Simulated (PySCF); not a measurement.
**Eu(MeCOO)3: forces at shaken geometries**

How stiff is Eu(MeCOO)3? Its atoms are displaced at random by several amounts. The structure is generated, not taken from experiment.

Program: PySCF 2.14.0. Level of theory: r2SCAN, Eu lcecp-1-SVP with ECP52, O def2-SVP, C def2-SVP, H def2-SVP; scalar-relativistic core potentials, no spin–orbit coupling. These are calculated values, not measurements.

6 further runs of the same task are left out: 2 for a known fault of the program, 3 that didn't finish, 1 set aside as unsound or not needed.

### 1 The system as given

22 atoms, charge 0, spin multiplicity 1.

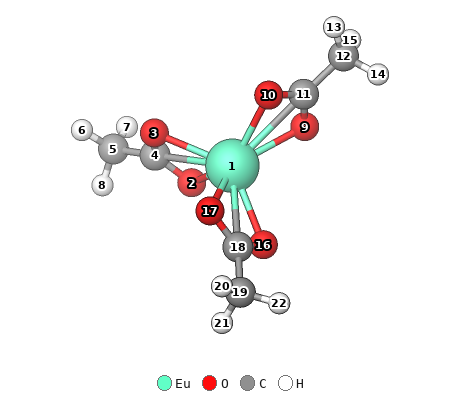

The structure; europium green, oxygen red, carbon grey, hydrogen white; atoms are numbered from 1 in the order of the file.

As a file:

```
Eu    0.0000    0.0000   -0.0011
O     2.0893   -0.1922    1.0751
O     2.0909    0.1619   -1.0991
C     2.7302   -0.0139   -0.0128
C     4.2287    0.0076    0.0033
H     4.6347   -0.0118   -1.0149
H     4.5580    0.9268    0.5131
H     4.6049   -0.8387    0.5954
O    -0.8782    1.9055    1.0751
O    -1.1857    1.7298   -1.0991
C    -1.3531    2.3714   -0.0128
C    -2.1209    3.6584    0.0033
H    -2.3071    4.0197   -1.0149
H    -3.0817    3.4840    0.5131
H    -1.5761    4.4074    0.5954
O    -1.2111   -1.7133    1.0751
O    -0.9052   -1.8917   -1.0991
C    -1.3771   -2.3575   -0.0128
C    -2.1078   -3.6660    0.0033
H    -2.3276   -4.0078   -1.0149
H    -1.4764   -4.4108    0.5131
H    -3.0288   -3.5686    0.5954
```

Formal oxidation states: Eu +3. Ligands: MeCOO is acetate. Each metal's 6 4f electrons lie in its core potential, so multiplicities, spins and levels count the valence alone. An earlier session relaxed this geometry at r2SCAN, Eu lcecp-1-SVP with ECP52, O def2-SVP, C def2-SVP, H def2-SVP (singlet, point group C3).

Its energy there is -720.211649 Eh.

### 2 Atoms moved at random, σ = 0.06 Å

run.py (the lines that set the calculation)

```python
mol = gto.M(atom='''
Eu    -0.02059     0.02792    -0.00261
O      2.13990    -0.12868     1.04986
O      2.01671     0.23015    -1.22509
C      2.73750     0.01146     0.01012
C      4.28552    -0.01807    -0.02751
H      4.54873    -0.10343    -1.01242
H      4.56864     0.89103     0.50710
H      4.58533    -0.75884     0.61391
O     -0.86490     1.81003     1.14900
O     -1.24763     1.74813    -1.04647
C     -1.32926     2.45273    -0.06495
C     -2.00264     3.68915     0.00668
H     -2.29268     3.99775    -0.94234
H     -3.07212     3.46266     0.41990
H     -1.47139     4.43385     0.67797
O     -1.26009    -1.72245     1.05102
O     -0.88725    -1.87604    -1.07686
C     -1.39019    -2.33550     0.00050
C     -2.13641    -3.63915     0.06673
H     -2.37642    -4.01629    -1.03158
H     -1.44102    -4.51084     0.49716
H     -3.08974    -3.64558     0.55925''',
    basis={'Eu': 'lcecp-1-SVP', 'O': 'def2-SVP', 'C': 'def2-SVP', 'H': 'def2-SVP'},
    ecp={'Eu': 'lcecp-1-SVP'},
    charge=0, spin=0)
mf = dft.RKS(mol, xc='R2SCAN')
mf.grids.atom_grid = (50, 194)  # f atoms: unpruned, at least (60, 302)
mf = mf.density_fit()  # fitting sets: Eu AutoAux, O def2-universal-JKFIT, C def2-universal-JKFIT, H def2-universal-JKFIT
mf.conv_tol = 1e-08; mf.max_cycle = 55
mf.kernel(dm0)  # dm0: the density of the relaxed state
```

Started as:

```console
$ OMP_NUM_THREADS=4 python run.py
```

What it wrote:

```text
init E= -720.03827224269
  HOMO = -0.283984758035395  LUMO = -0.0953379978443243  gap/eV = 5.13334
cycle= 1 E= -720.038082009603  delta_E= 0.00019  |g|= 0.62  |ddm|= 0.986
  HOMO = -0.144550761937168  LUMO = -0.0501431096907367  gap/eV = 2.56896
cycle= 2 E= -719.324925145082  delta_E= 0.713  |g|= 1.92  |ddm|= 2.08
  HOMO = -0.243960803365808  LUMO = -0.0552295263276257  gap/eV = 5.13564
cycle= 3 E= -720.109880346439  delta_E= -0.785  |g|= 0.247  |ddm|= 1.63
  HOMO = -0.239895863193753  LUMO = -0.0648545791476209  gap/eV = 4.76312
cycle= 4 E= -720.120983340969  delta_E= -0.0111  |g|= 0.0967  |ddm|= 0.266
  HOMO = -0.24448139302061  LUMO = -0.0658424115231924  gap/eV = 4.86101
cycle= 5 E= -720.122425187468  delta_E= -0.00144  |g|= 0.0415  |ddm|= 0.0916
  HOMO = -0.243823011686211  LUMO = -0.064823308315372  gap/eV = 4.87083
cycle= 6 E= -720.122686021688  delta_E= -0.000261  |g|= 0.0225  |ddm|= 0.0482
  HOMO = -0.243365405668838  LUMO = -0.0643445274311709  gap/eV = 4.87141
cycle= 7 E= -720.122786385428  delta_E= -0.0001  |g|= 0.00444  |ddm|= 0.0207
  HOMO = -0.24349819861011  LUMO = -0.0644580401194794  gap/eV = 4.87193
cycle= 8 E= -720.122790585793  delta_E= -4.2e-06  |g|= 0.00138  |ddm|= 0.0049
  HOMO = -0.243534307550081  LUMO = -0.064469699793932  gap/eV = 4.87260
cycle= 9 E= -720.122790912826  delta_E= -3.27e-07  |g|= 0.00062  |ddm|= 0.00152
  HOMO = -0.243556864752896  LUMO = -0.0644755301180915  gap/eV = 4.87305
cycle= 10 E= -720.122790990471  delta_E= -7.76e-08  |g|= 0.000107  |ddm|= 0.000586
  HOMO = -0.243553612199796  LUMO = -0.064472774676851  gap/eV = 4.87304
cycle= 11 E= -720.122790992678  delta_E= -2.21e-09  |g|= 5.02e-05  |ddm|= 0.000146
  HOMO = -0.243555011788201  LUMO = -0.0644726429934295  gap/eV = 4.87308
Extra cycle  E= -720.1227909914  delta_E= 1.28e-09  |g|= 9.56e-05  |ddm|= 0.000112
converged SCF energy = -720.1227909914
```

It took 28 s on 4 threads of Arm Neoverse V2, shared host.

Result: E = -720.122791 Eh (+2.418 eV from the relaxed state), HOMO -6.63 eV, LUMO -1.75 eV, Mulliken charge on Eu1 +1.20 e, largest force component 6.342 eV/Å. 

| atom | Fx | Fy | Fz (eV/Å) |
| --- | --- | --- | --- |
| Eu1 | 0.522 | -0.049 | -0.113 |
| O2 | -1.706 | -0.389 | 2.373 |
| O3 | 2.022 | -0.795 | 4.787 |
| C4 | 0.515 | 0.947 | -6.342 |
| C5 | -3.898 | 2.280 | 1.205 |
| H6 | 1.395 | -0.076 | -2.732 |
| H7 | 0.355 | 0.530 | -0.417 |
| H8 | 0.998 | -2.574 | 1.532 |
| O9 | -1.102 | 2.590 | -3.373 |
| O10 | 0.113 | -0.857 | -3.239 |
| C11 | 1.903 | -4.017 | 6.200 |
| C12 | -2.136 | 1.640 | 3.144 |
| H13 | 0.099 | 1.253 | -2.285 |
| H14 | 1.774 | 0.266 | 0.083 |
| H15 | -0.767 | -0.625 | -0.799 |
| O16 | 0.561 | 1.922 | 2.965 |
| O17 | -0.157 | -0.271 | -0.416 |
| C18 | -0.687 | -1.668 | -1.700 |
| C19 | 1.541 | -3.168 | -3.148 |
| H20 | 0.550 | 0.757 | 1.922 |
| H21 | -1.375 | 1.932 | -0.568 |
| H22 | -0.521 | 0.373 | 0.919 |

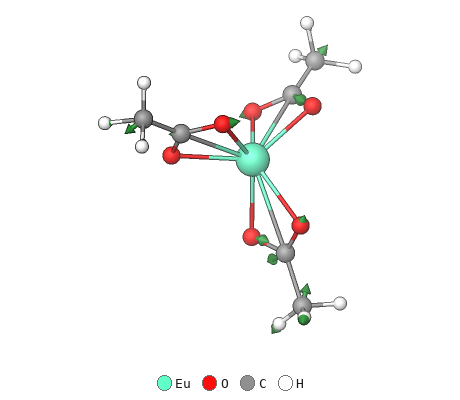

Forces as arrows, the longest for the largest force.

### 3 Atoms moved at random, σ = 0.03 Å

run.py (the lines that set the calculation)

```python
mol = gto.M(atom='''
Eu    -0.00013     0.01258    -0.00157
O      2.05996    -0.21205     1.06773
O      2.07260     0.16987    -1.10611
C      2.72823    -0.02311    -0.08533
C      4.24076    -0.02545     0.02368
H      4.63038    -0.01989    -1.02607
H      4.59399     0.94753     0.53888
H      4.54357    -0.83509     0.62749
O     -0.89892     1.93811     1.07194
O     -1.15119     1.73127    -1.09110
C     -1.37184     2.36967    -0.09160
C     -2.14005     3.67146     0.03526
H     -2.28004     3.97431    -0.99226
H     -3.06984     3.46902     0.50558
H     -1.58782     4.35129     0.63809
O     -1.24975    -1.66546     1.06987
O     -0.90419    -1.84140    -1.08089
C     -1.35159    -2.35397    -0.01687
C     -2.09675    -3.64761     0.02377
H     -2.28420    -4.02504    -0.99485
H     -1.42752    -4.41306     0.49285
H     -3.05566    -3.57299     0.57089''',
    basis={'Eu': 'lcecp-1-SVP', 'O': 'def2-SVP', 'C': 'def2-SVP', 'H': 'def2-SVP'},
    ecp={'Eu': 'lcecp-1-SVP'},
    charge=0, spin=0)
mf = dft.RKS(mol, xc='R2SCAN')
mf.grids.atom_grid = (50, 194)  # f atoms: unpruned, at least (60, 302)
mf = mf.density_fit()  # fitting sets: Eu AutoAux, O def2-universal-JKFIT, C def2-universal-JKFIT, H def2-universal-JKFIT
mf.conv_tol = 1e-08; mf.max_cycle = 55
mf.kernel(dm0)  # dm0: the density of the relaxed state
```

Started as:

```console
$ OMP_NUM_THREADS=4 python run.py
```

What it wrote:

```text
init E= -720.173344822906
  HOMO = -0.259760417693084  LUMO = -0.0603693618029347  gap/eV = 5.42571
cycle= 1 E= -720.153619496512  delta_E= 0.0197  |g|= 0.374  |ddm|= 0.554
  HOMO = -0.198726189529045  LUMO = -0.0449912385070893  gap/eV = 4.18334
cycle= 2 E= -719.909590281338  delta_E= 0.244  |g|= 1.15  |ddm|= 1.27
  HOMO = -0.249180015574214  LUMO = -0.045473774418331  gap/eV = 5.54313
cycle= 3 E= -720.182790382011  delta_E= -0.273  |g|= 0.0876  |ddm|= 0.942
  HOMO = -0.246949600601168  LUMO = -0.0487196878377545  gap/eV = 5.39411
cycle= 4 E= -720.18399280155  delta_E= -0.0012  |g|= 0.0424  |ddm|= 0.0966
  HOMO = -0.248731153454169  LUMO = -0.0489979159463288  gap/eV = 5.43502
cycle= 5 E= -720.184316530571  delta_E= -0.000324  |g|= 0.0109  |ddm|= 0.0367
  HOMO = -0.248722964284894  LUMO = -0.0485911944671639  gap/eV = 5.44586
cycle= 6 E= -720.184332823503  delta_E= -1.63e-05  |g|= 0.00657  |ddm|= 0.0132
  HOMO = -0.248508933287051  LUMO = -0.0484796361898903  gap/eV = 5.44307
cycle= 7 E= -720.18434123423  delta_E= -8.41e-06  |g|= 0.0011  |ddm|= 0.00581
  HOMO = -0.248551696272644  LUMO = -0.0485491402680705  gap/eV = 5.44235
cycle= 8 E= -720.184341498741  delta_E= -2.65e-07  |g|= 0.000229  |ddm|= 0.00123
  HOMO = -0.24856603548824  LUMO = -0.0485527834623294  gap/eV = 5.44264
cycle= 9 E= -720.184341508678  delta_E= -9.94e-09  |g|= 0.000101  |ddm|= 0.000293
  HOMO = -0.248562044182602  LUMO = -0.048550383504752  gap/eV = 5.44259
cycle= 10 E= -720.184341510539  delta_E= -1.86e-09  |g|= 2.95e-05  |ddm|= 9.85e-05
  HOMO = -0.248563617431494  LUMO = -0.0485510991378587  gap/eV = 5.44262
Extra cycle  E= -720.18434150983  delta_E= 7.08e-10  |g|= 6.58e-05  |ddm|= 8.38e-05
converged SCF energy = -720.18434150983
```

Wall time 27 s (4 threads of Arm Neoverse V2, shared host).

Result: E = -720.184342 Eh (+0.743 eV from the relaxed state), HOMO -6.76 eV, LUMO -1.32 eV, Mulliken charge on Eu1 +1.19 e, largest force component 6.428 eV/Å. 

| atom | Fx | Fy | Fz (eV/Å) |
| --- | --- | --- | --- |
| Eu1 | -0.045 | 0.188 | 1.014 |
| O2 | 1.119 | 0.228 | -2.176 |
| O3 | -0.259 | 0.325 | -2.209 |
| C4 | -0.094 | -0.443 | 4.818 |
| C5 | -0.638 | 2.772 | -1.631 |
| H6 | 0.163 | -0.237 | 0.780 |
| H7 | -0.632 | -1.300 | -0.665 |
| H8 | 0.612 | -1.323 | 0.765 |
| O9 | -0.339 | -0.137 | -1.700 |
| O10 | 0.082 | -1.316 | -3.917 |
| C11 | 0.207 | 1.718 | 6.428 |
| C12 | 0.857 | -1.621 | -2.015 |
| H13 | -0.380 | 0.876 | -0.423 |
| H14 | -1.266 | -0.254 | 0.585 |
| H15 | 0.677 | 0.847 | 0.555 |
| O16 | 0.180 | -0.649 | -0.341 |
| O17 | 0.282 | -0.595 | -0.876 |
| C18 | -0.897 | 1.196 | 1.280 |
| C19 | 0.479 | -0.954 | -0.473 |
| H20 | -0.040 | 0.200 | 0.039 |
| H21 | -0.507 | 0.405 | 0.084 |
| H22 | 0.440 | 0.074 | 0.078 |

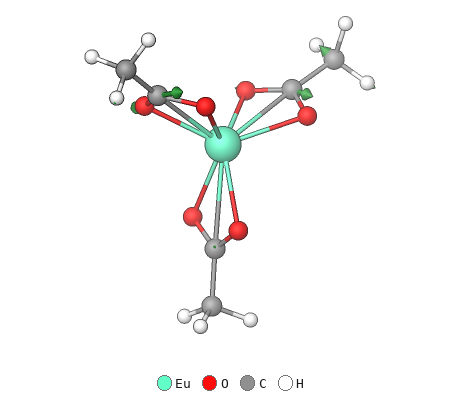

Forces as arrows, the longest for the largest force.

### 4 Atoms moved at random, σ = 0.06 Å

run.py (the lines that set the calculation)

```python
mol = gto.M(atom='''
Eu    -0.04015    -0.05786     0.01185
O      2.13140    -0.22061     1.15035
O      2.06394     0.18619    -1.16480
C      2.75660     0.00529     0.00720
C      4.18540    -0.10481    -0.04761
H      4.60105     0.03041    -0.97548
H      4.63236     0.96203     0.57499
H      4.55557    -0.78446     0.64990
O     -0.82489     1.94099     1.05992
O     -1.18907     1.75119    -1.11550
C     -1.34694     2.38174    -0.19953
C     -2.21689     3.61388     0.02543
H     -2.27572     4.09491    -1.03619
H     -3.05772     3.45844     0.58429
H     -1.48722     4.54131     0.56811
O     -1.20791    -1.70561     0.97977
O     -0.82816    -1.95343    -1.06918
C     -1.44844    -2.34604     0.00274
C     -2.11129    -3.73906    -0.02726
H     -2.29143    -4.06276    -0.92904
H     -1.48257    -4.45676     0.53360
H     -3.11793    -3.53499     0.59582''',
    basis={'Eu': 'lcecp-1-SVP', 'O': 'def2-SVP', 'C': 'def2-SVP', 'H': 'def2-SVP'},
    ecp={'Eu': 'lcecp-1-SVP'},
    charge=0, spin=0)
mf = dft.RKS(mol, xc='R2SCAN')
mf.grids.atom_grid = (50, 194)  # f atoms: unpruned, at least (60, 302)
mf = mf.density_fit()  # fitting sets: Eu AutoAux, O def2-universal-JKFIT, C def2-universal-JKFIT, H def2-universal-JKFIT
mf.conv_tol = 1e-08; mf.max_cycle = 55
mf.kernel(dm0)  # dm0: the density of the relaxed state
```

Started as:

```console
$ OMP_NUM_THREADS=4 python run.py
```

What it wrote:

```text
init E= -719.899236387718
  HOMO = -0.310389866465789  LUMO = -0.133409026913377  gap/eV = 4.81589
cycle= 1 E= -719.954262854025  delta_E= -0.055  |g|= 0.66  |ddm|= 1.14
  HOMO = -0.105511697546742  LUMO = -0.0545761312565735  gap/eV = 1.38603
cycle= 2 E= -719.146620938938  delta_E= 0.808  |g|= 2.04  |ddm|= 2.23
  HOMO = -0.240287845102174  LUMO = -0.0503085939580212  gap/eV = 5.16960
cycle= 3 E= -720.029216713579  delta_E= -0.883  |g|= 0.325  |ddm|= 1.76
  HOMO = -0.226714061520025  LUMO = -0.0601724693138792  gap/eV = 4.53183
cycle= 4 E= -720.04775385682  delta_E= -0.0185  |g|= 0.132  |ddm|= 0.363
  HOMO = -0.235303681980972  LUMO = -0.0630712118284724  gap/eV = 4.68668
cycle= 5 E= -720.049665012049  delta_E= -0.00191  |g|= 0.0869  |ddm|= 0.153
  HOMO = -0.235248154593157  LUMO = -0.0621536240451954  gap/eV = 4.71014
cycle= 6 E= -720.051146719086  delta_E= -0.00148  |g|= 0.0196  |ddm|= 0.0794
  HOMO = -0.234903639461847  LUMO = -0.0613961070785523  gap/eV = 4.72138
cycle= 7 E= -720.051210926033  delta_E= -6.42e-05  |g|= 0.00895  |ddm|= 0.0204
  HOMO = -0.234984443971398  LUMO = -0.0614320325820197  gap/eV = 4.72260
cycle= 8 E= -720.051226785265  delta_E= -1.59e-05  |g|= 0.00227  |ddm|= 0.00815
  HOMO = -0.235185057766892  LUMO = -0.0615544940057239  gap/eV = 4.72473
cycle= 9 E= -720.051227810375  delta_E= -1.03e-06  |g|= 0.000703  |ddm|= 0.00243
  HOMO = -0.235230543219321  LUMO = -0.0615273052472258  gap/eV = 4.72671
cycle= 10 E= -720.051227921009  delta_E= -1.11e-07  |g|= 0.000194  |ddm|= 0.000842
  HOMO = -0.235232443139178  LUMO = -0.0615256608559896  gap/eV = 4.72680
cycle= 11 E= -720.051227926842  delta_E= -5.83e-09  |g|= 9.67e-05  |ddm|= 0.000219
  HOMO = -0.235232268851193  LUMO = -0.061532835440269  gap/eV = 4.72660
Extra cycle  E= -720.051227920317  delta_E= 6.52e-09  |g|= 0.000205  |ddm|= 0.00023
converged SCF energy = -720.051227920317
```

Wall time 28 s (4 threads of Arm Neoverse V2, shared host).

It gives: E = -720.051228 Eh (+4.365 eV from the relaxed state), HOMO -6.40 eV, LUMO -1.67 eV, Mulliken charge on Eu1 +1.20 e, largest force component 15.002 eV/Å. 

| atom | Fx | Fy | Fz (eV/Å) |
| --- | --- | --- | --- |
| Eu1 | 1.822 | 1.694 | 0.247 |
| O2 | 0.449 | 0.764 | -3.144 |
| O3 | 1.337 | -0.350 | 4.216 |
| C4 | -4.362 | -0.797 | -1.116 |
| C5 | 0.969 | 5.228 | 3.474 |
| H6 | 1.204 | -0.344 | -2.682 |
| H7 | -1.389 | -2.647 | -1.677 |
| H8 | 0.863 | -1.955 | 0.904 |
| O9 | -0.778 | 0.043 | -3.640 |
| O10 | 1.390 | -5.901 | -10.526 |
| C11 | -1.098 | 5.307 | 15.002 |
| C12 | 6.317 | 4.182 | -3.563 |
| H13 | -1.047 | -0.744 | 1.629 |
| H14 | -2.703 | -0.481 | 1.507 |
| H15 | -2.109 | -3.015 | -1.080 |
| O16 | -0.964 | 1.938 | 6.419 |
| O17 | -1.147 | -0.323 | -0.816 |
| C18 | 1.665 | -4.025 | -5.754 |
| C19 | -1.073 | 3.887 | 7.418 |
| H20 | -1.126 | -1.770 | -5.548 |
| H21 | -0.148 | 0.308 | 0.024 |
| H22 | 1.929 | -0.998 | -1.294 |

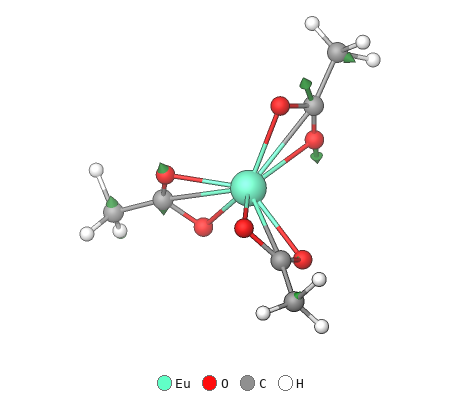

Forces as arrows, the longest for the largest force.

### 5 Results

| σ (Å) | energy rise (eV) | harmonic estimate −½ F·u (eV) | largest force component (eV/Å) |
| --- | --- | --- | --- |
| 0.06 | 2.418 | 2.223 | 6.34 |
| 0.03 | 0.743 | 0.742 | 6.43 |
| 0.06 | 4.365 | 4.270 | 15.00 |

Every displacement raises the energy. For a harmonic well the rise equals −½ F·u; the two differ by at most 8 % here (a move with σ = 0.06 Å), from anharmonicity, the grid and the small forces left at the relaxed point. The bases are small and lack diffuse functions. Spin–orbit coupling is left out.
